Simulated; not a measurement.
# Calculations on AlPNH7

## 1. Relaxation

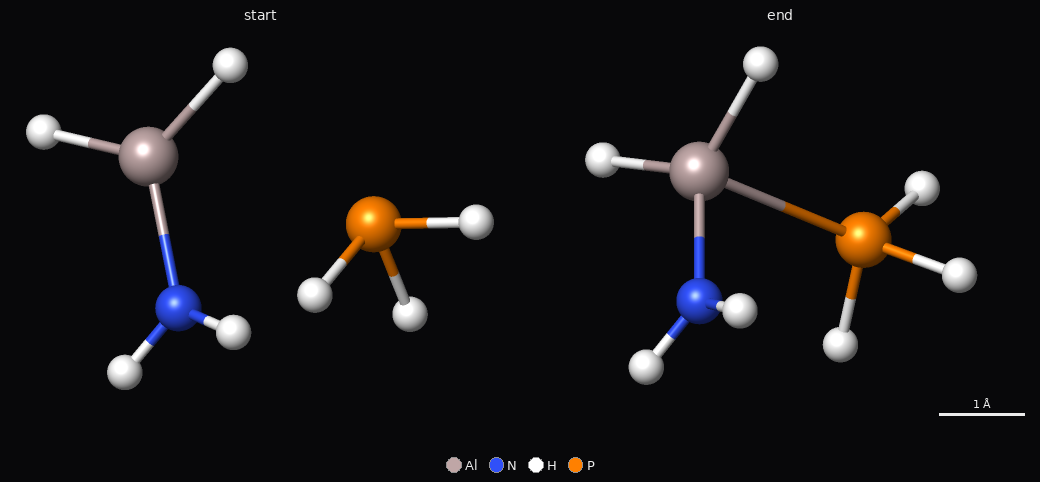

The structure of AlPNH7 before (left) and after (right) a relaxation, at one scale.

Style: ball-and-stick. Shown from a free direction.

The run was meant to prepare an end point of a later path (reaction) calculation, from a guessed geometry; whether the relaxed structure still is that end point isn't judged here.

Theory: RKS r2SCAN-D4/6-31G* in the program.

The input:
```yaml
crystal:
  periodic: [false, false, false]
  atoms:
    - { symbol: Al, position_ang: [0.161974, -0.36466, 0.106826] }
    - { symbol: "N", position_ang: [0.046741, -0.41921, 1.971739] }
    - { symbol: H, position_ang: [-0.81712, -0.592747, 2.471638] }
    - { symbol: H, position_ang: [0.844046, -0.592446, 2.572977] }
    - { symbol: H, position_ang: [1.6154, -0.36204, -0.527357] }
    - { symbol: H, position_ang: [-1.215384, -0.340978, -0.682827] }
    - { symbol: P, position_ang: [-0.522741, 2.936063, 0.964695] }
    - { symbol: H, position_ang: [-1.911631, 3.062461, 1.255348] }
    - { symbol: H, position_ang: [-0.124415, 3.909374, 1.928735] }
    - { symbol: H, position_ang: [-0.325769, 1.812283, 1.818526] }
basis:
  gaussian: { orbitals: "6-31G*" }
hamiltonian:
  xc: r2scan
  dispersion: d4
relax:
  f_tol: 0.03
  max_steps: 50
```

Command:
```bash
dft run input.yaml --threads 1 --pin off --max-ram 2048MiB --backend cpu --events-out ev --progress --plain --runs-dir out
```

### Describe what moved and what it gained.

H9 moves most after the best rigid fit: 1.49 Å. By element the largest moves are H 1.49 Å, P 0.53 Å, Al 0.46 Å, N 0.34 Å. Some distances before and after: Al1–P7 3.478 → 2.594 Å, Al1–N2 1.869 → 1.808 Å, Al1–H5 1.586 → 1.601 Å, P7–H8 1.425 → 1.412 Å. New bonds form, among them: Al1–P7 (3.48 → 2.59 Å). Bond angles that change, for instance: H5–Al1–H6 126.6° → 122.6°, H8–P7–H9 94.2° → 97.4°, H8–P7–H10 94.7° → 97.1°. After 24 geometry steps the energy has fallen by 12.5 kcal/mol. Largest force component: 1.5 eV/Å at the start, 0.025 eV/Å at the end. The forces were under the threshold at step 14 (counted from 0), but the run went on from there. The run took 86 s on 1 thread of Intel(R) Xeon(R) CPU @ 2.60GHz (Ice Lake), with other jobs on the host, peak memory 0.16 GiB.

Limits of the set-up: the start holds two separate molecules, 2.3 Å apart at their closest, whose relative position is a soft coordinate.

## 2. Relaxation

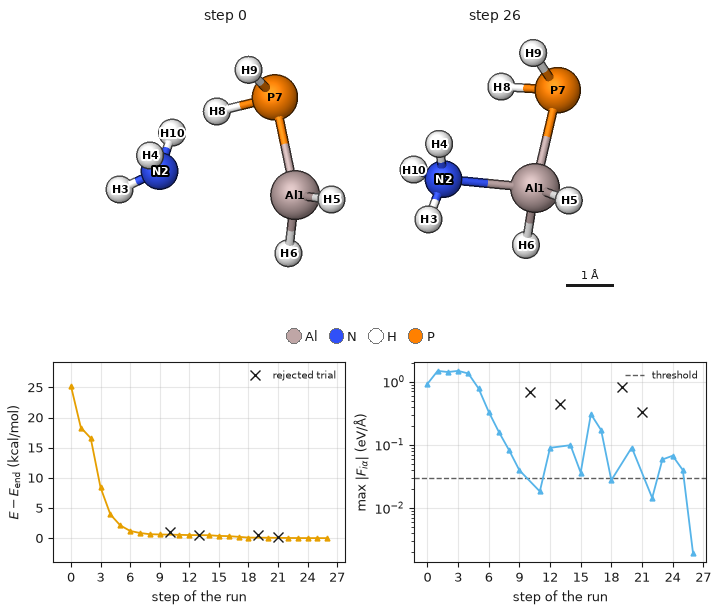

First and last geometry of a relaxation of AlPNH$_{7}$, with the history of the run. Style: ball-and-stick. Shown at a tilt.

The run was meant to prepare an end point of a later path (reaction) calculation, from a guessed geometry; whether the relaxed structure still is that end point isn't judged here.

Level of theory: RKS r2SCAN-D4/6-31G* in the program.

Input
```yaml
crystal:
  periodic: [false, false, false]
  atoms:
    - { symbol: Al, position_ang: [-0.058196, 0.591016, -0.477317] }
    - { symbol: "N", position_ang: [-0.171936, 0.058805, 2.572033] }
    - { symbol: H, position_ang: [-0.940409, -0.354912, 3.094417] }
    - { symbol: H, position_ang: [0.67153, -0.018061, 3.135128] }
    - { symbol: H, position_ang: [1.447603, 0.189802, -0.805554] }
    - { symbol: H, position_ang: [-1.303048, -0.221902, -1.048668] }
    - { symbol: P, position_ang: [-0.462072, 2.691255, 0.365626] }
    - { symbol: H, position_ang: [-1.567384, 2.35756, 1.198712] }
    - { symbol: H, position_ang: [0.510328, 2.685902, 1.405512] }
    - { symbol: H, position_ang: [-0.375316, 1.068634, 2.440411] }
basis:
  gaussian: { orbitals: "6-31G*" }
hamiltonian:
  xc: r2scan
  dispersion: d4
relax:
  f_tol: 0.03
  max_steps: 50
```

Launched with:
```bash
dft run input.yaml --threads 1 --pin off --max-ram 2048MiB --backend cpu --events-out ev --progress --plain --runs-dir out
```

### What do the curves and the structures tell?

It converged. H3 moves most after the best rigid fit: 1.27 Å. Largest moves by element: H 1.27 Å, Al 0.66 Å, N 0.39 Å, P 0.33 Å. Near-neighbour distances that change, for instance: Al1–N2 3.098 → 2.074 Å, Al1–P7 2.299 → 2.368 Å, N2–H10 1.038 → 1.021 Å, Al1–H5 1.593 → 1.605 Å. New bonds form, among them: Al1–N2 (3.10 → 2.07 Å). Among the angles between lasting bonds that change: H5–Al1–H6 122.4° → 119.4°, H5–Al1–P7 118.2° → 115.2°, H8–P7–H9 95.9° → 93.5°. Over 22 accepted moves (26 points after the start) the energy falls by 25.2 kcal/mol. Largest force component: 0.92 eV/Å at the start, 0.0019 eV/Å at the end. The line search rejected the trial steps at points 10, 13, 19, 21 of the run, counted from 0. The forces were under the threshold at step 11 (counted from 0), but the run went on from there.

```tsv
step	E − E(0), kcal/mol	largest force component, eV/Å	note
0	0.00	0.9235	
1	-6.87	1.4793	
2	-8.62	1.4170	
3	-16.81	1.4793	
4	-21.29	1.3448	
5	-23.10	0.7812	
6	-24.01	0.3312	
7	-24.36	0.1586	
8	-24.56	0.0817	
9	-24.60	0.0395	
10	-24.21	0.6861	rejected
11	-24.67	0.0183	
12	-24.70	0.0896	
13	-24.62	0.4485	rejected
14	-24.73	0.0986	
15	-24.84	0.0364	
16	-24.88	0.3057	
17	-24.99	0.1710	
18	-25.12	0.0276	
19	-24.66	0.8129	rejected
20	-25.15	0.0906	
21	-25.09	0.3256	rejected
22	-25.19	0.0144	
23	-25.20	0.0586	
24	-25.21	0.0671	
25	-25.21	0.0398	
26	-25.21	0.0019
```

## 3. Path

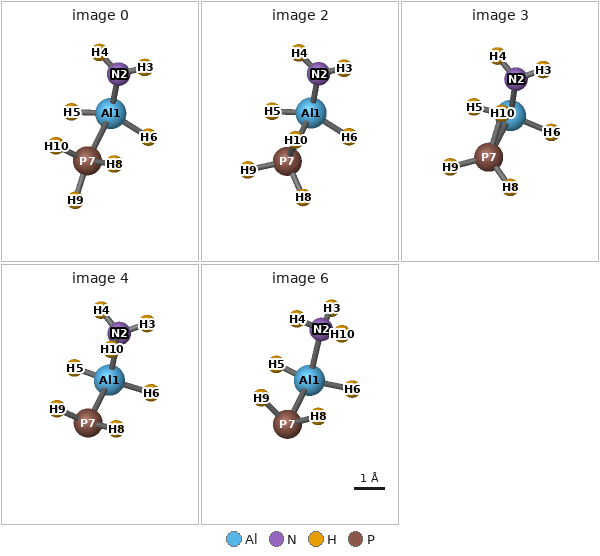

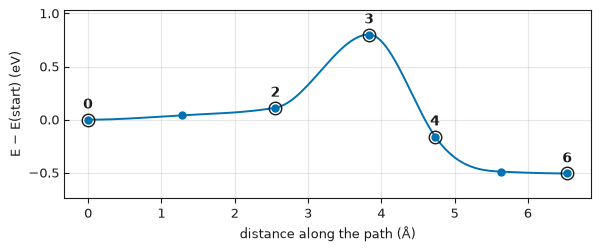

NEB run on AlPNH₇. Images are numbered from 0 (start) to 6 (end). The picture is a ball-and-stick view, seen from a free direction.

Computed with RKS r2SCAN-D4/6-31G* in the program. Set-up: 5 movable images; climbing image; force threshold 0.05 eV/Å; iteration limit 58; starting path through a guess of the saddle point.

> Read off the barrier and say what moves.

The highest point, image 3, lies 0.80 eV above the start and 1.31 eV above the end; the end is at −0.51 eV relative to the start. A hydrogen atom shifts from one atom to another. Breaking: P7–H10 (1.41 → 1.62 at the top → 3.63 Å). Forming: N2–H10 (3.57 → 1.54 at the top → 1.02 Å). The band converged in 20 iterations. The largest component of the band force went from 64 to 0.038 eV/Å. The climbing image converged on the top of the path. Its vibrational analysis gives one imaginary mode (1038i cm⁻¹), as a transition state must have.
